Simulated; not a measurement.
# Scandium, beta-Sn type under r²SCAN: from relaxation to bulk modulus, part 2 of 2

Aim: take scandium in the beta-Sn type structure, relax it, solve it on a dense k-mesh, then scale the cell to 7 volumes from 88 to 112 % of the relaxed one and try a fit of the equation of state. The start is ferromagnetic. The k-meshes are 11×11×8 for the relaxation; 19×19×17 for the dense run; 13×13×12 for the volumes.

DFT, r2SCAN, plane waves (500 eV) with PAW, scalar-relativistic. Earlier steps stand in the parts before.

## Step 4: Equation of state: 88 %

The input, input.yaml:

```yaml
crystal:
  lattice:
    - [-3.6160276671, 3.6164459092, 1.4812302639]
    - [3.6164459092, -3.6160276671, 1.4812302639]
    - [2.0398913331, 2.0398913331, -1.4804642527]
  atoms:
    - { symbol: Sc, position: [3.28196e-05, 0.9999671804, 1.0], spin: 1.0 }
    - { symbol: Sc, position: [0.7499671804, 0.2500328196, 0.5], spin: 1.0 }
hamiltonian:
  xc: r2scan
  pseudopotentials:
    kind: paw
    paw:
      Sc: "pseudopotentials/Sc.paw"
basis:
  ecutwfc: 500
  fft_grid_basis: typed
kpoints:
  mp_grid: { grid: [13, 13, 12], shift: [0, 0, 0] }
magnetization:
  spin_polarized: true
scf:
  occupations: { method: fermi_dirac, width: 0.05 }
  lower_state_search: "off"
output:
  stress: true
```

Command:

```console
dft run input.yaml --threads 2 --pin off --max-ram 6144MiB --backend cpu --events-out ev --progress --plain --runs-dir out
```

The log of the run, shortened:

```text
Warning: RAYON_NUM_THREADS=2 ignored (pool sized by the plan → 2); use --threads N
[...]
Pseudopotentials: kind: paw
Pseudopotential: Sc, paw, valence charge 11, recommended cutoff 500 eV (meta_gga), <dir>
Functional definition: r2SCAN
[...]
Crystal: 2 atoms, lattice volume = 43.711 Å³
Basis set: ecut = 500 eV, 1109 PW (Γ), exchange–correlation on 160×160×96 points (64 copies of the dense FFT grid, shifted against one another)
Bands: 16, of which v1, the nominal top of the filled ones, is band 11 counted from 1 (10 counted from 0)
Symmetry: 4 space group operations
[...]
WARN: the starting moments were not kept: the SCF closed with an absolute magnetisation of 6.0e-5 μB, where they sum to 2 μB in size (2 sites). That is at most 0.1 of that sum. Measured as dr2_m measures the in/out step, that magnetisation stands 4.0e-10 eV from none, at or under the [...]
Magnetization: -0.0001 μB (11.0000 up, 11.0000 down)
Absolute magnetization: 0.0001 μB (∫|ρ↑−ρ↓|, with the PAW one-centre terms)
Spin contamination: 0.0000 ħ² per cell (⟨S²⟩ above its minimum at these occupations)
Per-site moments (μB) at R_I (Å): [(-1.6864039407505843e-5, 1.2220149920746723), (-1.6864039407617753e-5, 1.2220149920746723)]
Free energy (F): -4280.825096 eV
[...]
E sigma→0 (E₀):  -4280.812045 eV
Entropy (-TS):   -0.026104 eV (-13.052 meV/atom)
Fermi energy:    10.872359 eV
[...]
--- Stress (GPa, compression-positive) ---
        8.073238       0.704531      -0.033592
        0.704531       8.073238      -0.033592
       -0.033592      -0.033592       8.234996
  P = ⅓ Tr σ = 8.1272 GPa (81.272 kbar)
```

Run time: 1.9 min. Hardware: 2 threads of Arm Neoverse V1, shared host; peak memory 1.1 GiB.

## Step 5: Equation of state: 92 %

Changes to input.yaml since step 4:

```diff
@@ -2,5 +2,5 @@
   lattice:
-    - [-3.6160276671, 3.6164459092, 1.4812302639]
-    - [3.6164459092, -3.6160276671, 1.4812302639]
-    - [2.0398913331, 2.0398913331, -1.4804642527]
+    - [-3.6700061873, 3.6704306728, 1.5033414381]
+    - [3.6704306728, -3.6700061873, 1.5033414381]
+    - [2.0703419618, 2.0703419618, -1.5025639922]
   atoms:
@@ -26 +26,5 @@
   stress: true
+  write_density: true
+  write_potential: true
+  elf: true
+  volumetric_format: npy
```

Command:

```console
dft run input.yaml --threads 2 --pin off --max-ram 6144MiB --backend cpu --events-out ev --progress --plain --runs-dir out
```

The log of the run, shortened:

```text
Warning: RAYON_NUM_THREADS=2 ignored (pool sized by the plan → 2); use --threads N
[...]
[... 3 set-up lines as earlier in the session ...]
[...]
Crystal: 2 atoms, lattice volume = 45.698 Å³
Basis set: ecut = 500 eV, 1161 PW (Γ), exchange–correlation on 160×160×100 points (64 copies of the dense FFT grid, shifted against one another)
Bands: 16, of which v1, the nominal top of the filled ones, is band 11 counted from 1 (10 counted from 0)
[... 1 set-up line as earlier in the session ...]
[...]
WARN: the starting moments were not kept: the SCF closed with an absolute magnetisation of 1.2e-4 μB, where they sum to 2 μB in size (2 sites). That is at most 0.1 of that sum. Measured as dr2_m measures the in/out step, that magnetisation stands 1.6e-9 eV from none, at or under the [...]
Free energy (F): -4280.905689 eV
[...]
E sigma→0 (E₀):  -4280.892080 eV
Entropy (-TS):   -0.027218 eV (-13.609 meV/atom)
Fermi energy:    10.311881 eV
[...]
--- Stress (GPa, compression-positive) ---
        4.924291       0.448617      -0.030724
        0.448617       4.924291      -0.030724
       -0.030724      -0.030724       5.026138
  P = ⅓ Tr σ = 4.9582 GPa (49.582 kbar)
--- Band table (eV; the first three rows and the last of 1106) ---
  k-point 0 ↑: bands = ["-41.2477", "-41.1575", "-19.1654", "-18.6782", "-18.6311", "-18.6296", "-18.6124", "-18.5673", "4.5980", "8.3618", "10.5077", "11.4489", "11.5400", "12.4850", "12.6444", "12.9317"]
[...]
```

It took 2.8 min on 2 threads of Arm Neoverse V1, shared host; peak memory 1.1 GiB.

The maps below are laid out on this run's own conventional cell (a, b, c = 3.007, 5.856, 10.381 Å).

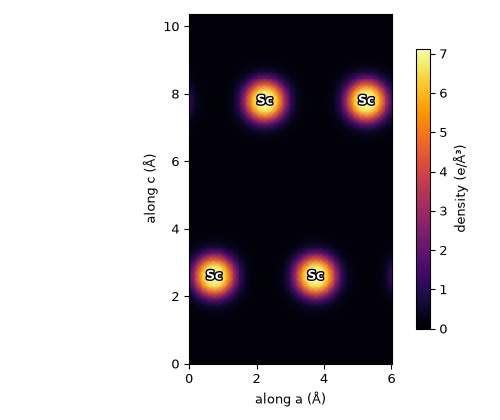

Density in a lattice plane of the grid's cell (edges 3.01 and 10.38 Å, at 0.250 of the third edge), which holds Sc. Only atoms in the plane are labelled. It is the smooth density of the valence electrons, not physical close to the nuclei.

## Step 6: Equation of state: 96 %

Changes to input.yaml since step 5:

```diff
@@ -2,5 +2,5 @@
   lattice:
-    - [-3.6700061873, 3.6704306728, 1.5033414381]
-    - [3.6704306728, -3.6700061873, 1.5033414381]
-    - [2.0703419618, 2.0703419618, -1.5025639922]
+    - [-3.7224419315, 3.7228724819, 1.5248206463]
+    - [3.7228724819, -3.7224419315, 1.5248206463]
+    - [2.099922272, 2.099922272, -1.5240320926]
   atoms:
@@ -26,5 +26 @@
   stress: true
-  write_density: true
-  write_potential: true
-  elf: true
-  volumetric_format: npy
```

Command:

```console
dft run input.yaml --threads 2 --pin off --max-ram 6144MiB --backend cpu --events-out ev --progress --plain --runs-dir out
```

The log of the run, shortened:

```text
Warning: RAYON_NUM_THREADS=2 ignored (pool sized by the plan → 2); use --threads N
[...]
[... 3 set-up lines as earlier in the session ...]
[...]
Crystal: 2 atoms, lattice volume = 47.685 Å³
Basis set: ecut = 500 eV, 1197 PW (Γ), exchange–correlation on 160×160×100 points (64 copies of the dense FFT grid, shifted against one another)
Bands: 16, of which v1, the nominal top of the filled ones, is band 11 counted from 1 (10 counted from 0)
[... 1 set-up line as earlier in the session ...]
[...]
WARN: the starting moments were not kept: the SCF closed with an absolute magnetisation of 3.8e-4 μB, where they sum to 2 μB in size (2 sites). That is at most 0.1 of that sum. Measured as dr2_m measures the in/out step, that magnetisation stands 1.3e-8 eV from none, at or under the [...]
Magnetization: -0.0004 μB (10.9998 up, 11.0002 down)
Absolute magnetization: 0.0004 μB (∫|ρ↑−ρ↓|, with the PAW one-centre terms)
Spin contamination: 0.0000 ħ² per cell (⟨S²⟩ above its minimum at these occupations)
Per-site moments (μB) at R_I (Å): [(-0.00011963425190362334, 1.2579770582714747), (-0.00011963425190374546, 1.2579770582714747)]
Free energy (F): -4280.950081 eV
[...]
E sigma→0 (E₀):  -4280.935868 eV
Entropy (-TS):   -0.028425 eV (-14.213 meV/atom)
Fermi energy:    9.794122 eV
[...]
--- Stress (GPa, compression-positive) ---
        2.258053       0.208964      -0.026341
        0.208964       2.258053      -0.026341
       -0.026341      -0.026341       2.309003
  P = ⅓ Tr σ = 2.2750 GPa (22.750 kbar)
```

It took 2.7 min on 2 threads of Arm Neoverse V1, shared host; peak memory 1.2 GiB.

## Step 7: Equation of state: 100 %

Changes to input.yaml since step 6:

```diff
@@ -2,5 +2,5 @@
   lattice:
-    - [-3.7224419315, 3.7228724819, 1.5248206463]
-    - [3.7228724819, -3.7224419315, 1.5248206463]
-    - [2.099922272, 2.099922272, -1.5240320926]
+    - [-3.773440624, 3.7738770731, 1.5457111964]
+    - [3.7738770731, -3.773440624, 1.5457111964]
+    - [2.1286919055, 2.1286919055, -1.5449118391]
   atoms:
```

Command:

```console
dft run input.yaml --threads 2 --pin off --max-ram 6144MiB --backend cpu --events-out ev --progress --plain --runs-dir out
```

The log of the run, shortened:

```text
Warning: RAYON_NUM_THREADS=2 ignored (pool sized by the plan → 2); use --threads N
[...]
[... 3 set-up lines as earlier in the session ...]
[...]
Crystal: 2 atoms, lattice volume = 49.672 Å³
Basis set: ecut = 500 eV, 1253 PW (Γ), exchange–correlation on 180×180×100 points (64 copies of the dense FFT grid, shifted against one another)
Bands: 16, of which v1, the nominal top of the filled ones, is band 11 counted from 1 (10 counted from 0)
[... 1 set-up line as earlier in the session ...]
[...]
WARN: the starting moments were not kept: the SCF closed with an absolute magnetisation of 1.4e-4 μB, where they sum to 2 μB in size (2 sites). That is at most 0.1 of that sum. Measured as dr2_m measures the in/out step, that magnetisation stands 1.7e-9 eV from none, at or under the [...]
SCF converged after 28 iterations
Magnetization: 0.0001 μB (11.0001 up, 10.9999 down)
Absolute magnetization: 0.0001 μB (∫|ρ↑−ρ↓|, with the PAW one-centre terms)
Spin contamination: 0.0000 ħ² per cell (⟨S²⟩ above its minimum at these occupations)
Per-site moments (μB) at R_I (Å): [(4.138794471447061e-5, 1.2752117624474983), (4.138794471443582e-5, 1.2752117624474983)]
Free energy (F): -4280.963790 eV
[...]
E sigma→0 (E₀):  -4280.949048 eV
Entropy (-TS):   -0.029484 eV (-14.742 meV/atom)
Fermi energy:    9.314521 eV
[...]
--- Stress (GPa, compression-positive) ---
       -0.010139       0.020105      -0.021701
        0.020105      -0.010139      -0.021701
       -0.021701      -0.021701       0.007575
  P = ⅓ Tr σ = -0.0042 GPa (-0.042 kbar)
```

It took 3 min on 2 threads of Arm Neoverse V1, shared host; peak memory 1.3 GiB.

## Step 8: Equation of state: 104 %

Changes to input.yaml since step 7:

```diff
@@ -2,5 +2,5 @@
   lattice:
-    - [-3.773440624, 3.7738770731, 1.5457111964]
-    - [3.7738770731, -3.773440624, 1.5457111964]
-    - [2.1286919055, 2.1286919055, -1.5449118391]
+    - [-3.823096853, 3.8235390455, 1.5660518342]
+    - [3.8235390455, -3.823096853, 1.5660518342]
+    - [2.1567042219, 2.1567042219, -1.5652419579]
   atoms:
```

Command:

```console
dft run input.yaml --threads 2 --pin off --max-ram 6144MiB --backend cpu --events-out ev --progress --plain --runs-dir out
```

The log of the run, shortened:

```text
Warning: RAYON_NUM_THREADS=2 ignored (pool sized by the plan → 2); use --threads N
[...]
[... 3 set-up lines as earlier in the session ...]
[...]
Crystal: 2 atoms, lattice volume = 51.658 Å³
Basis set: ecut = 500 eV, 1321 PW (Γ), exchange–correlation on 180×180×108 points (64 copies of the dense FFT grid, shifted against one another)
[...]
Spin contamination: 0.0000 ħ² per cell (⟨S²⟩ above its minimum at these occupations)
Per-site moments (μB) at R_I (Å): [(0.0018241457943508296, 1.2919927889669764), (0.0018241457943507107, 1.2919927889669764)]
Free energy (F): -4280.951359 eV
[...]
E sigma→0 (E₀):  -4280.936196 eV
Entropy (-TS):   -0.030328 eV (-15.164 meV/atom)
Fermi energy:    8.869696 eV
[...]
--- Stress (GPa, compression-positive) ---
       -1.956594      -0.103795      -0.017522
       -0.103795      -1.956594      -0.017522
       -0.017522      -0.017522      -1.934726
  P = ⅓ Tr σ = -1.9493 GPa (-19.493 kbar)
```

Wall time 4.1 min (2 threads of Arm Neoverse V1, shared host); peak memory 1.3 GiB.

## Step 9: Equation of state: 108 %

Changes to input.yaml since step 8:

```diff
@@ -2,5 +2,5 @@
   lattice:
-    - [-3.823096853, 3.8235390455, 1.5660518342]
-    - [3.8235390455, -3.823096853, 1.5660518342]
-    - [2.1567042219, 2.1567042219, -1.5652419579]
+    - [-3.871495622, 3.8719434124, 1.5858773798]
+    - [3.8719434124, -3.871495622, 1.5858773798]
+    - [2.1840071738, 2.1840071738, -1.5850572508]
   atoms:
```

Command:

```console
dft run input.yaml --threads 2 --pin off --max-ram 6144MiB --backend cpu --events-out ev --progress --plain --runs-dir out
```

The log of the run, shortened:

```text
Warning: RAYON_NUM_THREADS=2 ignored (pool sized by the plan → 2); use --threads N
[...]
[... 3 set-up lines as earlier in the session ...]
[...]
Crystal: 2 atoms, lattice volume = 53.645 Å³
Basis set: ecut = 500 eV, 1369 PW (Γ), exchange–correlation on 180×180×108 points (64 copies of the dense FFT grid, shifted against one another)
[...]
Spin contamination: 0.0027 ħ² per cell (⟨S²⟩ above its minimum at these occupations)
Per-site moments (μB) at R_I (Å): [(0.056157267564763434, 1.3083488644129777), (0.05615726756476347, 1.3083488644129777)]
Free energy (F): -4280.916621 eV
[...]
E sigma→0 (E₀):  -4280.901212 eV
Entropy (-TS):   -0.030819 eV (-15.409 meV/atom)
Fermi energy:    8.456397 eV
[...]
--- Stress (GPa, compression-positive) ---
       -3.669319      -0.206104      -0.009553
       -0.206104      -3.669319      -0.009553
       -0.009553      -0.009553      -3.489457
  P = ⅓ Tr σ = -3.6094 GPa (-36.094 kbar)
```

Wall time 3.9 min (2 threads of Arm Neoverse V1, shared host); peak memory 1.3 GiB.

## Step 10: Equation of state: 112 %

Changes to input.yaml since step 9:

```diff
@@ -2,5 +2,5 @@
   lattice:
-    - [-3.871495622, 3.8719434124, 1.5858773798]
-    - [3.8719434124, -3.871495622, 1.5858773798]
-    - [2.1840071738, 2.1840071738, -1.5850572508]
+    - [-3.9187136368, 3.9191668886, 1.605219254]
+    - [3.9191668886, -3.9187136368, 1.605219254]
+    - [2.2106440328, 2.2106440328, -1.6043891225]
   atoms:
```

Command:

```console
dft run input.yaml --threads 2 --pin off --max-ram 6144MiB --backend cpu --events-out ev --progress --plain --runs-dir out
```

The log of the run, shortened:

```text
Warning: RAYON_NUM_THREADS=2 ignored (pool sized by the plan → 2); use --threads N
[...]
[... 3 set-up lines as earlier in the session ...]
[...]
Crystal: 2 atoms, lattice volume = 55.632 Å³
Basis set: ecut = 500 eV, 1435 PW (Γ), exchange–correlation on 180×180×108 points (64 copies of the dense FFT grid, shifted against one another)
[...]
Spin contamination: 0.0057 ħ² per cell (⟨S²⟩ above its minimum at these occupations)
Per-site moments (μB) at R_I (Å): [(0.08976357728120814, 1.3243059109460336), (0.08976357728120819, 1.3243059109460336)]
Free energy (F): -4280.862844 eV
[...]
E sigma→0 (E₀):  -4280.847176 eV
Entropy (-TS):   -0.031337 eV (-15.668 meV/atom)
Fermi energy:    8.072237 eV
[...]
--- Stress (GPa, compression-positive) ---
       -5.171909      -0.305454      -0.003856
       -0.305454      -5.171909      -0.003856
       -0.003856      -0.003856      -4.733439
  P = ⅓ Tr σ = -5.0258 GPa (-50.258 kbar)
```

It took 4.3 min on 2 threads of Arm Neoverse V1, shared host; peak memory 1.3 GiB.

## Step 11: Energy and pressure against volume

The cell was scaled evenly, with its shape and the fractional positions fixed.

| V (Å³/atom) | E − lowest (meV/atom) | P from the stress (GPa) | largest moment (μB) |
| --- | --- | --- | --- |
| 21.856 | 68.5 | 8.13 | 0.00 |
| 22.849 | 28.5 | 4.96 | 0.00 |
| 23.842 | 6.6 | 2.28 | 0.00 |
| 24.836 | 0.0 | 0.00 | 0.00 |
| 25.829 | 6.4 | -1.95 | 0.00 |
| 26.823 | 23.9 | -3.61 | 0.06 |
| 27.816 | 50.9 | -5.03 | 0.09 |

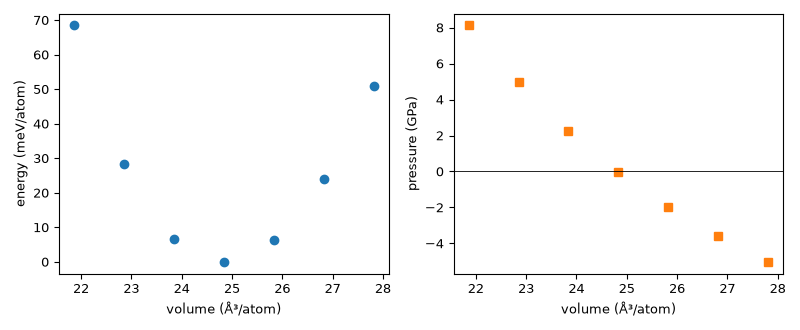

Energy and pressure against volume.

No single fit is made: the magnetic state changes along the curve.

## Step 12: Summary of results

The summary covers parts 1 to 2.

```
                      quantity                                   value
space group (spins left aside)                           Fddd (No. 70)
             conventional cell  a = 3.091 Å, b = 6.021 Å, c = 10.674 Å
                        volume                          24.836 Å³/atom
             shortest distance                                 3.091 Å
               gap on the mesh            none (levels filled in part)
                magnetic state                            non-magnetic
```

In words: From the guessed start the volume shrank by 5.4 % in 20 steps. The cell has left its prototype: it ends as Fddd. What follows belongs to that structure, not to the type named at the start. The mesh has less symmetry than the lattice, which may have let the distortion in. The moments die out: the run ends non-magnetic. Levels at the Fermi energy are filled in part, as in a metal.
